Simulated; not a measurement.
# Mg2OsC6N6: a trial structure relaxed, part 2 of 3

The task: take a trial cell of Mg2OsC6N6 to zero force and stress.

DFT PBE, scalar-relativistic, plane waves, PAW. The steps go on from the part before.

## 3. A loose first relaxation

Input file input.yaml:

```yaml
crystal:
  lattice:
    - [0.0, 5.141, 5.141]
    - [5.141, 0.0, 5.141]
    - [5.141, 5.141, 0.0]
  atoms:
    - { symbol: Mg, position: [0.5, 0.5, 0.5] }
    - { symbol: Mg, position: [0.75, 0.75, 0.75] }
    - { symbol: Os, position: [0.0, 0.0, 0.0], spin: 1.0 }
    - { symbol: C, position: [0.81560008, 0.18439992, 0.18439992] }
    - { symbol: C, position: [0.18439992, 0.18439992, 0.81560008] }
    - { symbol: C, position: [0.81560008, 0.18439992, 0.81560008] }
    - { symbol: C, position: [0.18439992, 0.81560008, 0.81560008] }
    - { symbol: C, position: [0.81560008, 0.81560008, 0.18439992] }
    - { symbol: C, position: [0.18439992, 0.81560008, 0.18439992] }
    - { symbol: "N", position: [0.70180899, 0.29819101, 0.29819101] }
    - { symbol: "N", position: [0.29819101, 0.29819101, 0.70180899] }
    - { symbol: "N", position: [0.70180899, 0.29819101, 0.70180899] }
    - { symbol: "N", position: [0.29819101, 0.70180899, 0.70180899] }
    - { symbol: "N", position: [0.70180899, 0.70180899, 0.29819101] }
    - { symbol: "N", position: [0.29819101, 0.70180899, 0.29819101] }
basis:
  ecutwfc: 420
kpoints:
  mp_grid: { grid: [4, 4, 4] }
hamiltonian:
  xc: pbe
scf:
  occupations: { method: gaussian, width: 0.1 }
  lower_state_search: "off"
output:
  forces: true
  stress: true
  eigenvalues: true
  populations: true
magnetization:
  spin_polarized: true
relax:
  adjacent_minimum: "off"
  f_tol: 0.04
  max_steps: 70
  cell: { stress_tol: 0.4 }
```

On the command line:

```console
dft run input.yaml --threads 4 --pin off --max-ram 8192MiB --backend cpu --events-out ev --progress --plain --runs-dir out
```

Standard output:

```text
Warning: RAYON_NUM_THREADS=4 ignored (pool sized by the plan → 4); use --threads N
Engine: dft, x86_64-unknown-linux-gnu
Pseudopotentials: kind: paw
Pseudopotential: Mg, paw, valence charge 10, recommended cutoff 420 eV (normal), Mg.paw
Pseudopotential: Os, paw, valence charge 16, recommended cutoff 420 eV (normal), Os.paw
Pseudopotential: C, paw, valence charge 4, recommended cutoff 420 eV (normal), C.paw
Pseudopotential: N, paw, valence charge 5, recommended cutoff 420 eV (normal), N.paw
Functional definition: PBE
  parameter kappa = 0.804
  parameter beta = 0.06672455060314922
  exchange = pbe_x(kappa = kappa, mu = beta*pi^2/3)
  correlation = pbe_c(beta = beta)
Crystal: 15 atoms, lattice volume = 271.752 Å³
Basis set: ecut = 420 eV, 5209 PW (Γ), exchange–correlation on 100×100×100 points (8 copies of the dense FFT grid, shifted against one another)
Bands: 61, of which v1, the nominal top of the filled ones, is band 45 counted from 1 (44 counted from 0)
Symmetry: 24 space group operations
Space group: F-43m (ITA 216), of the structure as read, at distance tolerance 6.5e-5 Å
Magnetic group: BNS 216.74 (UNI 1576), of the structure as read, at distance tolerance 6.5e-5 Å
k-points: 8 of 64 (time reversal used)
Non-local potential: Mg, projectors of the file, l = 0: 3, l = 1: 2, l = 2: 1
Non-local potential: Os, projectors of the file, l = 0: 3, l = 1: 2, l = 2: 2, l = 3: 1
Non-local potential: C, projectors of the file, l = 0: 2, l = 1: 2, l = 2: 1
Non-local potential: N, projectors of the file, l = 0: 2, l = 1: 2, l = 2: 1
PAW form: soft (Blöchl's): semilocal exchange-correlation on the pseudo side does not see the compensation charge
PAW one-centre angular grid: Mg, 110 points (default); XC on 64 Gauss nodes
PAW one-centre angular grid: Os, 590 points (default); XC on 64 Gauss nodes
PAW one-centre angular grid: C, 110 points (default); XC on 64 Gauss nodes
PAW one-centre angular grid: N, 110 points (default); XC on 64 Gauss nodes
Starting moments: Σ|m| = 1 μB on 1 of 15 sites
Initial wavefunctions: pseudopotential atomic-orbital guess
Functional: x = pbe(κ = 0.804, μ = 0.2195149727645171), c = pbe(β = 0.06672455060314922)
SCF iter   1: F=—  HF=-19048.009829 eV  |F-HF|=—  |Δ(HF+E_count)|=         —  Δρ=5.22e-2 (↑5.22e-2 ↓5.15e-2)  dr2=2.77e1  dr2_m=3.73e-1  M=0.000 μB ∫|m|=0.224 μB  β_m=0.30  ethr=3.10e-3  ⟨swp⟩=6.0  Hψ=4054  notcnv=0
preconditioner: auto → Resta (q_TF=auto, 2.269 Å⁻¹)  ε∞=3.1  [insulator: Δε(μ)=2.039 eV  Ē_g=12.593 eV  σ=0.100 eV  W_gap=1.00  n_scr=58 (ndim 8)  ℏωp=18.3 eV  f_vac=0.161  D(μ)=0.00/eV (n_scr^D=0)  ε∞_Penn≈3.1]
spin=Collinear: Resta preconditioning applied to the charge; magnetization (m = ρ↑ − ρ↓) channel mixes plain (no charge-response kernel on spin).
SCF iter   2: F=—  HF=-19042.034603 eV  |F-HF|=—  |Δ(HF+E_count)|=    5.98e0  Δρ=3.38e-2 (↑3.28e-2 ↓3.38e-2)  dr2=1.18e1  dr2_m=1.98e-1  M=0.000 μB ∫|m|=0.167 μB  β_m=0.30  ethr=3.10e-3  ⟨swp⟩=2.6  Hψ=1765  notcnv=0  defer=172
SCF iter   3: F=—  HF=-19038.306101 eV  |F-HF|=—  |Δ(HF+E_count)|=    3.73e0  Δρ=1.39e-2 (↑1.39e-2 ↓1.20e-2)  dr2=1.25e0  dr2_m=6.99e-2  M=0.246 μB ∫|m|=0.380 μB  β_m=0.30  ethr=3.10e-3  ⟨swp⟩=4.4  Hψ=2710  notcnv=0  defer=158
SCF iter   4: F=—  HF=-19038.098896 eV  |F-HF|=—  |Δ(HF+E_count)|=   2.07e-1  Δρ=8.22e-3 (↑7.65e-3 ↓8.22e-3)  dr2=3.84e-1  dr2_m=4.32e-2  M=0.172 μB ∫|m|=0.300 μB  β_m=0.30  ethr=1.39e-3  ⟨swp⟩=2.0  Hψ=1320  notcnv=0  defer=164
SCF iter   5: F=—  HF=-19038.013771 eV  |F-HF|=—  |Δ(HF+E_count)|=   8.51e-2  Δρ=4.28e-3 (↑4.28e-3 ↓4.28e-3)  dr2=1.16e-1  dr2_m=2.37e-2  M=0.153 μB ∫|m|=0.293 μB  β_m=0.30  ethr=4.27e-4  ⟨swp⟩=3.6  Hψ=1756  notcnv=0  defer=126
SCF iter   6: F=—  HF=-19038.006670 eV  |F-HF|=—  |Δ(HF+E_count)|=   7.10e-3  Δρ=3.49e-3 (↑2.38e-3 ↓3.49e-3)  dr2=8.43e-2  dr2_m=1.55e-2  M=0.089 μB ∫|m|=0.243 μB  β_m=0.30  ethr=1.29e-4  ⟨swp⟩=2.1  Hψ=1390  notcnv=0  defer=126
SCF iter   7: F=—  HF=-19038.006070 eV  |F-HF|=—  |Δ(HF+E_count)|=   6.00e-4  Δρ=2.55e-3 (↑2.55e-3 ↓1.62e-3)  dr2=3.10e-2  dr2_m=7.61e-3  M=0.096 μB ∫|m|=0.266 μB  β_m=0.30  ethr=9.37e-5  ⟨swp⟩=2.0  Hψ=1103  notcnv=0  defer=126
SCF iter   8: F=—  HF=-19038.008074 eV  |F-HF|=—  |Δ(HF+E_count)|=   2.00e-3  Δρ=1.42e-3 (↑1.41e-3 ↓1.42e-3)  dr2=8.50e-4  dr2_m=4.89e-3  M=0.062 μB ∫|m|=0.251 μB  β_m=0.30  ethr=3.44e-5  ⟨swp⟩=1.7  Hψ=1073  notcnv=0  defer=126
SCF iter   9: F=—  HF=-19038.010260 eV  |F-HF|=—  |Δ(HF+E_count)|=   2.19e-3  Δρ=1.35e-3 (↑1.35e-3 ↓9.62e-4)  dr2=9.06e-3  dr2_m=2.84e-3  M=0.046 μB ∫|m|=0.251 μB  β_m=0.30  ethr=9.44e-7  ⟨swp⟩=2.0  Hψ=1304  notcnv=0  defer=126
Mixer restart at iter 9: flushing history
spin-set hold released at iteration 9 (site moments contracting): the magnetisation degrees of freedom join the quasi-Newton model from the next iteration; the mixer history was flushed
SCF iter  10: F=—  HF=-19038.010517 eV  |F-HF|=—  |Δ(HF+E_count)|=   2.57e-4  Δρ=1.12e-3 (↑6.94e-4 ↓1.12e-3)  dr2=2.13e-3  dr2_m=1.95e-3  M=0.013 μB ∫|m|=0.248 μB  β_m=0.32  ethr=9.44e-7  ⟨swp⟩=2.0  Hψ=1391  notcnv=0  defer=126
SCF iter  11: F=—  HF=-19038.011065 eV  |F-HF|=—  |Δ(HF+E_count)|=   5.48e-4  Δρ=7.54e-4 (↑7.54e-4 ↓6.51e-4)  dr2=5.92e-4  dr2_m=1.19e-3  M=-0.005 μB ∫|m|=0.255 μB  β_m=0.14  ethr=9.44e-7  ⟨swp⟩=2.0  Hψ=1296  notcnv=0  defer=126
SCF iter  12: F=—  HF=-19038.011842 eV  |F-HF|=—  |Δ(HF+E_count)|=   7.77e-4  Δρ=5.62e-4 (↑5.29e-4 ↓5.62e-4)  dr2=5.89e-5  dr2_m=7.32e-4  M=-0.034 μB ∫|m|=0.266 μB  β_m=0.33  ethr=6.58e-7  ⟨swp⟩=1.9  Hψ=1071  notcnv=0  defer=126
SCF iter  13: F=—  HF=-19038.014401 eV  |F-HF|=—  |Δ(HF+E_count)|=   2.56e-3  Δρ=3.35e-4 (↑3.35e-4 ↓3.01e-4)  dr2=1.02e-4  dr2_m=2.44e-4  M=-0.112 μB ∫|m|=0.320 μB  β_m=0.66  ethr=6.54e-8  ⟨swp⟩=2.8  Hψ=1831  notcnv=0  defer=126
SCF iter  14: F=—  HF=-19038.017387 eV  |F-HF|=—  |Δ(HF+E_count)|=   2.99e-3  Δρ=3.52e-4 (↑3.52e-4 ↓2.65e-4)  dr2=1.46e-4  dr2_m=2.35e-4  M=-0.156 μB ∫|m|=0.396 μB  β_m=0.83  ethr=6.54e-8  ⟨swp⟩=2.8  Hψ=1687  notcnv=0  defer=126
SCF iter  15: F=—  HF=-19038.021189 eV  |F-HF|=—  |Δ(HF+E_count)|=   3.80e-3  Δρ=3.38e-4 (↑2.66e-4 ↓3.38e-4)  dr2=1.15e-4  dr2_m=2.24e-4  M=-0.173 μB ∫|m|=0.531 μB  β_m=0.69  ethr=6.54e-8  ⟨swp⟩=3.1  Hψ=1864  notcnv=0  defer=126
SCF iter  16: F=—  HF=-19038.022034 eV  |F-HF|=—  |Δ(HF+E_count)|=   8.45e-4  Δρ=2.29e-4 (↑1.82e-4 ↓2.29e-4)  dr2=3.25e-5  dr2_m=1.02e-4  M=-0.149 μB ∫|m|=0.607 μB  β_m=0.42  ethr=6.54e-8  ⟨swp⟩=2.8  Hψ=1834  notcnv=0  defer=126
SCF iter  17: F=—  HF=-19038.023533 eV  |F-HF|=—  |Δ(HF+E_count)|=   1.50e-3  Δρ=1.95e-4 (↑1.14e-4 ↓1.95e-4)  dr2=7.51e-4  dr2_m=2.23e-5  M=-0.132 μB ∫|m|=0.745 μB  β_m=0.14  ethr=3.61e-8  ⟨swp⟩=3.2  Hψ=2090  notcnv=0  defer=127  recentre
SCF iter  18: F=—  HF=-19038.022779 eV  |F-HF|=—  |Δ(HF+E_count)|=   7.54e-4  Δρ=1.51e-4 (↑1.51e-4 ↓1.22e-4)  dr2=6.69e-5  dr2_m=4.16e-5  M=-0.140 μB ∫|m|=0.660 μB  β_m=0.44  ethr=3.61e-8  ⟨swp⟩=3.1  Hψ=1947  notcnv=0  defer=127
SCF iter  19: F=—  HF=-19038.023396 eV  |F-HF|=—  |Δ(HF+E_count)|=   6.17e-4  Δρ=1.80e-4 (↑1.80e-4 ↓1.72e-4)  dr2=1.30e-3  dr2_m=2.37e-6  M=-0.132 μB ∫|m|=0.833 μB  β_m=0.52  ethr=3.61e-8  ⟨swp⟩=3.4  Hψ=2059  notcnv=0  defer=127
SCF iter  20: F=—  HF=-19038.023434 eV  |F-HF|=—  |Δ(HF+E_count)|=   3.79e-5  Δρ=7.49e-5 (↑7.49e-5 ↓5.85e-5)  dr2=1.80e-4  dr2_m=1.16e-6  M=-0.131 μB ∫|m|=0.798 μB  β_m=0.60  ethr=3.61e-8  ⟨swp⟩=2.2  Hψ=1516  notcnv=0  defer=129
SCF iter  21: F=—  HF=-19038.023465 eV  |F-HF|=—  |Δ(HF+E_count)|=   3.10e-5  Δρ=1.75e-5 (↑1.75e-5 ↓1.72e-5)  dr2=1.22e-5  dr2_m=6.12e-8  M=-0.131 μB ∫|m|=0.772 μB  β_m=0.80  ethr=3.61e-8  ⟨swp⟩=2.1  Hψ=1423  notcnv=0  defer=129
SCF iter  22: F=—  HF=-19038.023465 eV  |F-HF|=—  |Δ(HF+E_count)|=   8.16e-9  Δρ=6.31e-6 (↑6.31e-6 ↓4.88e-6)  dr2=1.21e-6  dr2_m=5.21e-9  M=-0.131 μB ∫|m|=0.768 μB  β_m=0.89  ethr=1.35e-8  ⟨swp⟩=2.0  Hψ=972  notcnv=0  defer=129
iter 23 did not close the SCF: its close was put off for a magnetic moment that had not settled (scf_convergence_deferred on its scf_iter line)
SCF iter  23: F=-19038.023465 eV  HF=-19038.023465 eV  |F-HF|=7.80e-9  |Δ(HF+E_count)|=   5.58e-8  Δρ=1.12e-6 (↑6.71e-7 ↓1.12e-6)  dr2=9.00e-9  dr2_m=8.40e-10  M=-0.131 μB ∫|m|=0.766 μB  β_m=0.85  ethr=1.11e-10  ⟨swp⟩=11.2  Hψ=5352  notcnv=0
iter 24 did not close the SCF: its close was put off for a magnetic moment that had not settled (scf_convergence_deferred on its scf_iter line)
SCF iter  24: F=-19038.023465 eV  HF=-19038.023465 eV  |F-HF|=7.84e-9  |Δ(HF+E_count)|=  2.18e-10  Δρ=7.67e-7 (↑7.67e-7 ↓5.85e-7)  dr2=8.62e-9  dr2_m=1.43e-10  M=-0.131 μB ∫|m|=0.766 μB  β_m=0.69  ethr=1.00e-11  ⟨swp⟩=1.9  Hψ=2771  notcnv=0
SCF iter  25: F=-19038.023465 eV  HF=-19038.023465 eV  |F-HF|=7.86e-10  |Δ(HF+E_count)|=   1.09e-9  Δρ=2.76e-7 (↑2.76e-7 ↓2.26e-7)  dr2=9.91e-10  dr2_m=6.08e-11  M=-0.131 μB ∫|m|=0.766 μB  ethr=9.58e-12  ⟨swp⟩=2.0  Hψ=2223  notcnv=0
SCF 1 converged in 25 iterations: F = -19038.023465 eV  dr2 = 9.91e-10
relax step   1: F+E_penalty+E_count = -19038.02346466 eV  Δ(F+E_penalty+E_count) = +0.000e0 eV  max|allowed force component| = 2.729e0 eV/Å  Δτ_max = 0.0000 Å  P = +10.394 GPa  Ω = 271.752 Å³  (25 SCF iters, dr2 threshold 1.00e-7 eV, accepted)
[... from here on, the SCF cycles and remarks between the steps are left out ...]
relax step   2: F+E_penalty+E_count = -19039.21369965 eV  Δ(F+E_penalty+E_count) = -1.190e0 eV  max|allowed force component| = 4.785e-1 eV/Å  Δτ_max = 0.0550 Å  P = +1.166 GPa  Ω = 294.337 Å³  energy of the carried Pulay correction = -4.334e-2 eV  (14 SCF iters, dr2 threshold 1.50e-6 eV, accepted)
relax step   3: F+E_penalty+E_count = -19039.24623098 eV  Δ(F+E_penalty+E_count) = -3.253e-2 eV  max|allowed force component| = 1.014e-1 eV/Å  Δτ_max = 0.0121 Å  P = +0.256 GPa  Ω = 300.504 Å³  energy of the carried Pulay correction = -5.458e-2 eV  (10 SCF iters, dr2 threshold 1.50e-6 eV, accepted)
relax step   4: F+E_penalty+E_count = -19039.24539428 eV  Δ(F+E_penalty+E_count) = +8.367e-4 eV  max|allowed force component| = 2.405e-3 eV/Å  Δτ_max = 0.0038 Å  P = +0.014 GPa  Ω = 302.321 Å³  energy of the carried Pulay correction = -5.785e-2 eV  (9 SCF iters, dr2 threshold 6.43e-7 eV, accepted)
relax step   5: F+E_penalty+E_count = -19039.34414275 eV  Δ(F+E_penalty+E_count) = -9.875e-2 eV  max|allowed force component| = 7.584e-3 eV/Å  Δτ_max = 0.0000 Å  P = +0.465 GPa  Ω = 302.321 Å³  stress off target by 4.65e-1 GPa  SCF on the basis re-selected at this cell (its energy is not comparable with the rows above)  (9 SCF iters)
relax step   6: F+E_penalty+E_count = -19039.32978069 eV  Δ(F+E_penalty+E_count) = +1.436e-2 eV  max|allowed force component| = 6.478e-1 eV/Å  Δτ_max = 0.0073 Å  P = -0.689 GPa  Ω = 306.090 Å³  energy of the carried Pulay correction = -7.176e-3 eV  (10 SCF iters, dr2 threshold 5.40e-7 eV, rejected (line search))
relax step   7: F+E_penalty+E_count = -19039.34434842 eV  Δ(F+E_penalty+E_count) = -2.057e-4 eV  max|allowed force component| = 1.226e-2 eV/Å  Δτ_max = 0.0031 Å  P = +0.146 GPa  Ω = 304.156 Å³  energy of the carried Pulay correction = -3.431e-3 eV  (10 SCF iters, accepted)
relax step   8: F+E_penalty+E_count = -19039.34752527 eV  Δ(F+E_penalty+E_count) = -3.177e-3 eV  max|allowed force component| = 1.242e-2 eV/Å  Δτ_max = 0.0000 Å  P = +0.151 GPa  Ω = 304.156 Å³  stress off target by 1.51e-1 GPa  SCF on the basis re-selected at this cell (its energy is not comparable with the rows above)  (6 SCF iters)
basis re-selected at this cell: Δ(F+E_penalty+E_count) = -3.177e-3 eV, ΔP = +0.005 GPa vs the last step (what re-selecting the basis moved, of the pressure what is left beyond the Pulay correction that the steps carried, after the strain that the cell walked since its last selection, with what the two solves' SCF thresholds leave and, on support functions, any second-order correction that the steps lacked; it is no measure of the basis error at this ecutwfc). This SCF's stress stands 1.51e-1 GPa from its target on what of the cell is left free (relax.cell.stress_tol is 4.00e-1 GPa) and its largest allowed force component is 1.24e-2 eV/Å (relax.f_tol is 4.00e-2 eV/Å): within both
SCF converged after 6 iterations
Magnetization: -0.0073 μB (44.9964 up, 45.0036 down)
Absolute magnetization: 1.5919 μB (∫|ρ↑−ρ↓|, with the PAW one-centre terms)
Spin contamination: 0.4597 ħ² per cell (⟨S²⟩ above its minimum at these occupations)
Per-site moments (μB) at R_I (Å): [(-0.0009380945585386986, 0.8842416915177198), (-0.5295319108319083, 1.5719157390862624), (0.27270873914494914, 0.8336317668842497), (-0.006121093710867619, 0.4839334253706839), (-0.00612109371086762, 0.4839334253706839), (-0.006121093710867582, 0.48393342537068335), (-0.006121093710867636, 0.48393342537068335), (-0.006121093710867623, 0.48393342537068335), (-0.0061210937108676, 0.4839334253706839), (0.01969229212124437, 0.4839334253706839), (0.019692292121244376, 0.4839334253706839), (0.01969229212124433, 0.48393342537068335), (0.019692292121244334, 0.48393342537068335), (0.019692292121244372, 0.48393342537068335), (0.019692292121244414, 0.4839334253706839)]
Free energy (F): -19039.347525 eV
Harris-Foulkes:  -19039.347525 eV  (|F-HF|=1.65e-8)
Internal energy: -19039.312786 eV  (E = F + TS)
E sigma→0 (E₀):  -19039.330156 eV
Entropy (-TS):   -0.034739 eV (-2.316 meV/atom)
Fermi energy:    0.671732 eV
--- Per-component energies (eV) ---
  E_band       = -1574.795036
  E_kinetic    = 1995.352114
  E_local      = -10662.967328  (includes V_loc(G=0)·N_el)
  E_nonlocal   = 643.450147
  E_hartree    = 4010.088540
  E_xc         = -953.690488
  E_vxc        = -1146.016377  (∫ρ·V_xc dr)
  E_paw        = -10958.075986  (= ΣΔE_a)
  E_vpaw       = -424.791131  (= ΣTr[D̂ρ^β])
  E_aug_tail   = 0.000575  (compensation charges beyond the density's cutoff)
  E_ewald      = -3113.470360
  E_smearing   = -0.034739  (= −TS)
  E_closure    = -0.000000  (closes the sum)
  Σ components = -19039.347525   (vs F -19039.347525, Δ=0.00e0)
--- Forces (eV/Å), atoms counted from 1 ---
  atom   1  Mg    -0.00000000     0.00000000     0.00000000
  atom   2  Mg     0.00000000     0.00000000     0.00000000
  atom   3  Os     0.00000000     0.00000000     0.00000000
  atom   4  C      0.00583352    -0.00000000    -0.00000000
  atom   5  C     -0.00000000    -0.00000000     0.00583352
  atom   6  C      0.00000000    -0.00583352     0.00000000
  atom   7  C     -0.00583352     0.00000000    -0.00000000
  atom   8  C      0.00000000     0.00000000    -0.00583352
  atom   9  C     -0.00000000     0.00583352    -0.00000000
  atom  10  N     -0.01242327    -0.00000000    -0.00000000
  atom  11  N     -0.00000000    -0.00000000    -0.01242327
  atom  12  N      0.00000000     0.01242327    -0.00000000
  atom  13  N      0.01242327    -0.00000000    -0.00000000
  atom  14  N      0.00000000    -0.00000000     0.01242327
  atom  15  N     -0.00000000    -0.01242327    -0.00000000
  max |Σ_I F_I| component: 3.47e-17 eV/Å
--- Stress (GPa, compression-positive) ---
        0.151292      -0.000000      -0.000000
       -0.000000       0.151292       0.000000
       -0.000000       0.000000       0.151292
  P = ⅓ Tr σ = 0.1513 GPa (1.513 kbar)
--- Band table (eV; the first three rows and the last of 16) ---
  k-point 0 ↑: bands = ["-84.5382", "-77.1642", "-72.0726", "-44.0490", "-44.0490", "-44.0490", "-43.9175", "-43.9175", "-43.9175", "-38.8295", "-38.8295", "-38.8295", "-16.1120", "-15.9131", "-15.9131", "-15.9131", "-15.8551", "-15.8551", "-7.7146", "-6.0633", "-6.0633", "-5.0594", "-5.0594", "-5.0594", "-4.8676", "-3.5142", "-3.5142", "-3.5142", "-2.8159", "-2.8159", "-2.3873", "-2.3873", "-2.3873", "-1.9616", "-1.9616", "-1.9616", "-1.8580", "-1.8580", "-1.8580", "-1.4331", "-1.4331", "-1.4331", "-0.0310", "-0.0310", "-0.0310", "1.0359", "5.4737", "5.4737", "5.4737", "5.9677", "5.9677", "5.9677", "6.4236", "6.4236", "6.4236", "6.6445", "6.6445", "6.6445", "6.9499", "7.0588", "7.0588"]
[... 3 lines left out ...]
--- Relaxed structure (6 steps of the walk, 5 accepted, 2 SCFs on fresh bases) ---
  F+E_penalty+E_count = -19039.34752527 eV   max|allowed force component| = 1.242e-2 eV/Å   (the final SCF, on the basis selected at the relaxed cell)
  cell:  # Å, volume = 304.1556 Å³
    - [1.3870558055797965e-32, 5.337713657630676, 5.337713657630676]
    - [5.337713657630676, 1.0435958844874281e-32, 5.337713657630676]
    - [5.337713657630676, 5.337713657630676, 1.1063326526424551e-32]
  atoms:
    - { symbol: Mg, position: [0.5, 0.5, 0.5] }
    - { symbol: Mg, position: [0.75, 0.75, 0.75] }
    - { symbol: Os, position: [5.62381986635766e-20, -8.435729799536771e-20, 1.3497167679259698e-19] }
    - { symbol: C, position: [0.8106937140972428, 0.18930628590275717, 0.18930628590275722] }
    - { symbol: C, position: [0.18930628590275717, 0.18930628590275717, 0.8106937140972428] }
    - { symbol: C, position: [0.8106937140972426, 0.18930628590275744, 0.8106937140972426] }
    - { symbol: C, position: [0.18930628590275744, 0.8106937140972426, 0.8106937140972426] }
    - { symbol: C, position: [0.8106937140972426, 0.8106937140972426, 0.18930628590275744] }
    - { symbol: C, position: [0.18930628590275717, 0.8106937140972428, 0.18930628590275722] }
    - { symbol: N, position: [0.7007991023269555, 0.2992008976730445, 0.2992008976730445] }
    - { symbol: N, position: [0.2992008976730445, 0.2992008976730445, 0.7007991023269555] }
    - { symbol: N, position: [0.7007991023269554, 0.2992008976730446, 0.7007991023269553] }
    - { symbol: N, position: [0.2992008976730446, 0.7007991023269554, 0.7007991023269553] }
    - { symbol: N, position: [0.7007991023269554, 0.7007991023269554, 0.2992008976730446] }
    - { symbol: N, position: [0.2992008976730445, 0.7007991023269555, 0.2992008976730445] }
--- Löwdin populations: 15 sites ---
  site symbol       q [e]    m [muB]
     0     Mg      8.4718    -0.0012
     1     Mg      8.8567    -0.7057
     2     Os     15.0777     0.4870
     3      C      4.1055    -0.0224
     4      C      4.1055    -0.0224
     5      C      4.1055    -0.0224
     6      C      4.1055    -0.0224
     7      C      4.1055    -0.0224
     8      C      4.1055    -0.0224
     9      N      5.3722     0.0589
    10      N      5.3722     0.0589
    11      N      5.3722     0.0589
    12      N      5.3722     0.0589
    13      N      5.3722     0.0589
    14      N      5.3722     0.0589
  spilling = 0.008080 (of n_electrons = 90.000000)
```

Run time: 64 s. Hardware: 4 threads of Intel Xeon at 2.70GHz, shared host; peak memory 0.95 GiB.

Step by step:

```
step  energy from step 1 (eV/cell)  largest force component (eV/Å)  pressure (GPa)  volume (Å³)
   1                        0.0000                          2.7291           10.39       271.75
   2                       -1.1902                          0.4785            1.17       294.34
   3                       -1.2228                          0.1014            0.26       300.50
   4                       -1.2219                          0.0024            0.01       302.32
   5                       -1.3207                          0.0076            0.46       302.32
   6                       -1.3063                          0.6478           -0.69       306.09
   7                       -1.3209                          0.0123            0.15       304.16
   8                       -1.3241                          0.0124            0.15       304.16
```

Step 1 is the start. Steps 5, 8 each repeat the geometry before them on a plane-wave basis chosen anew, so the energy can jump there without any move. Step 6 was tried and not accepted.

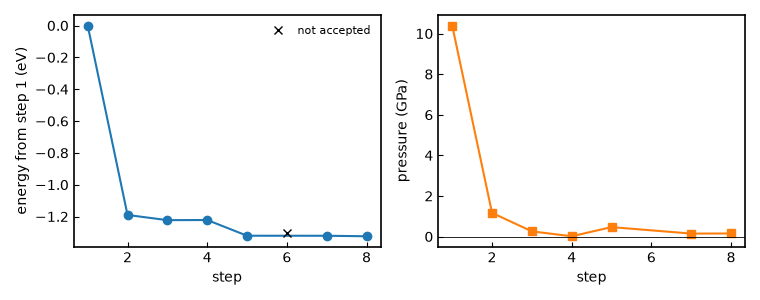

Energy and pressure along the relaxation.

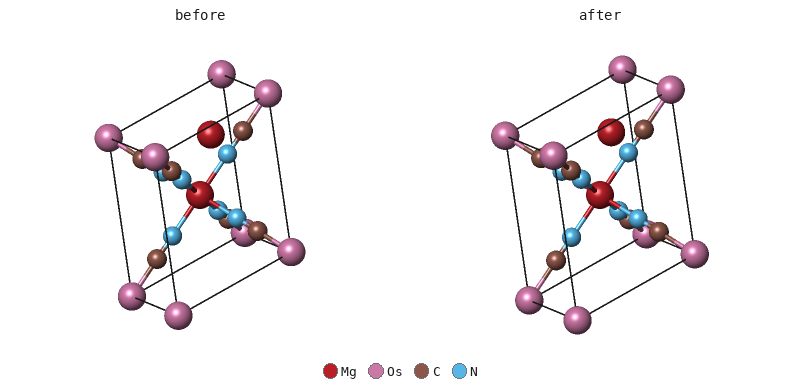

Before and after, at one scale.

|  | before | after | change |
| --- | --- | --- | --- |
| a (Å) | 7.270 | 7.549 | +3.8 % |
| b (Å) | 7.270 | 7.549 | +3.8 % |
| c (Å) | 7.270 | 7.549 | +3.8 % |
| volume (Å³/atom) | 18.12 | 20.28 | +11.9 % |
| shortest distance (Å) | 1.170 | 1.173 | +0.3 % |
| space group (0.01 Å) | F-43m | F-43m | same |

The run keeps the 24 symmetry operations of the start, so it could not have lowered the symmetry.

By site:

```
atom  moment in the atom's sphere (μB)  Löwdin electrons
 Mg1                              0.00              8.47
 Mg2                             -0.53              8.86
 Os3                              0.27             15.08
  C4                             -0.01              4.11
  C5                             -0.01              4.11
  C6                             -0.01              4.11
  C7                             -0.01              4.11
  C8                             -0.01              4.11
  C9                             -0.01              4.11
 N10                              0.02              5.37
 N11                              0.02              5.37
 N12                              0.02              5.37
 N13                              0.02              5.37
 N14                              0.02              5.37
 N15                              0.02              5.37
```

The Löwdin counts miss 0.73 of the 90 electrons, which the atomic orbitals do not span, so they are no charges.

(Part 2 of 3 ends here.)
